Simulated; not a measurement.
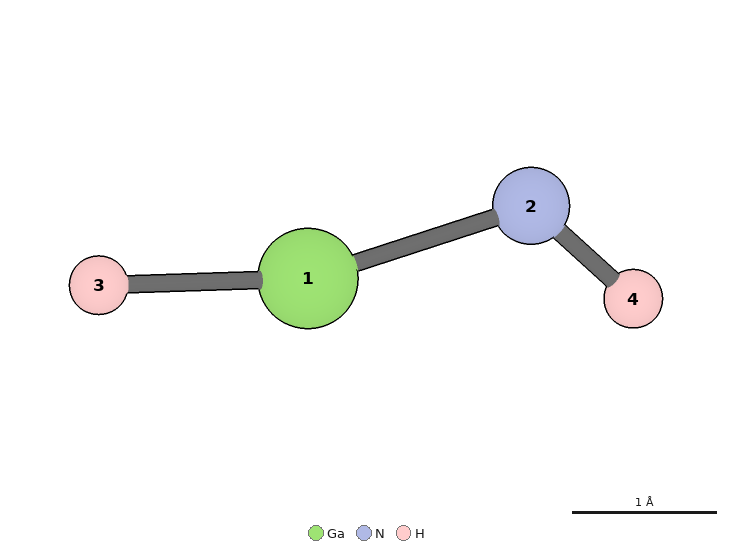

Orthographic view with a scale bar. The geometry was computed by an optimisation with PBE0-D4/def2-TZVP.

Write Cartesian coordinates in Å in the frame of the picture: x to the right, y up, z towards the viewer, origin at the mean of the atomic positions.

```xyz
4
GaH2N
Ga  -0.59  -0.08   0.17
N    0.97   0.43  -0.24
H   -2.05  -0.13   0.63
H    1.68  -0.22  -0.56
```

Run time: the PBE0-D4/def2-TZVP relaxation behind this (4 atoms in its input) took 3.1 s on 4 threads of Arm Neoverse V2. The host was shared, so the time is rough. The program was a development build.
